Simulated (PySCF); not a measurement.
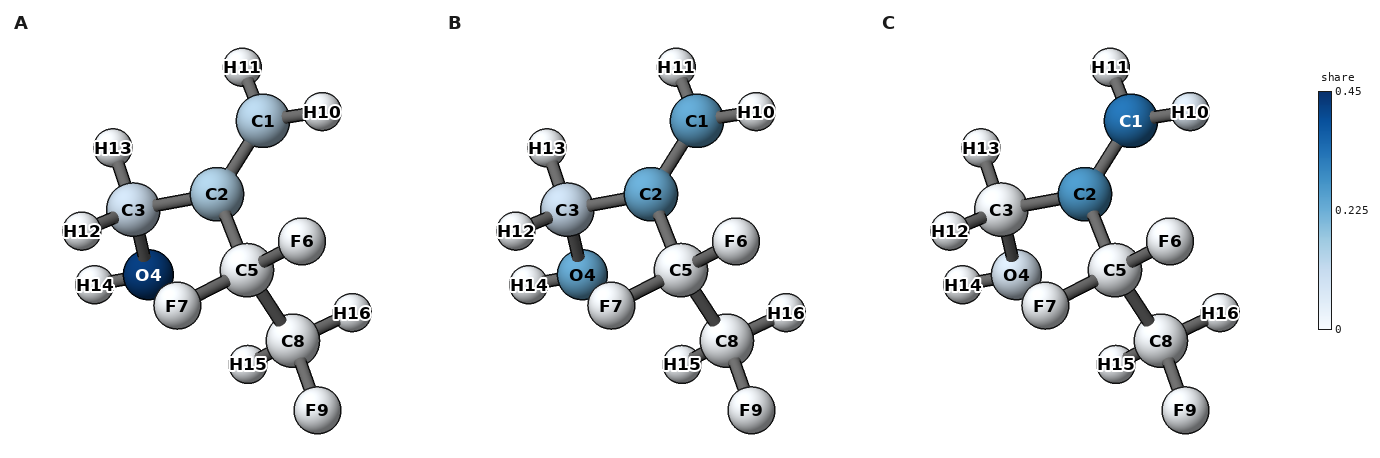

Each panel colours the atoms by their Löwdin share in one orbital (up to four of the largest shares; other atoms are shown as zero). The geometry was computed by an optimisation with GFN2-xTB. No frequency run is at hand to confirm it as a minimum. Method: B3LYP/def2-SVPD (PySCF 2.14.0).

The panels show the HOMO−1, HOMO, LUMO, in some order. Which is which?

A: HOMO−1, −8.45 eV; O4 0.42, C2 0.14, C1 0.13, C3 0.09
B: HOMO, −8.22 eV; C1 0.23, O4 0.23, C2 0.23, C3 0.10
C: LUMO, −1.13 eV; C1 0.33, C2 0.27, O4 0.07, H10 0.05

Time and hardware: the TDDFT B3LYP/def2-SVPD run behind this (16 atoms in its input) needed 1.7 min of wall time on one thread of Arm Neoverse N1, with a peak memory of 0.99 GiB. The host was shared with other jobs, which can slow a run.
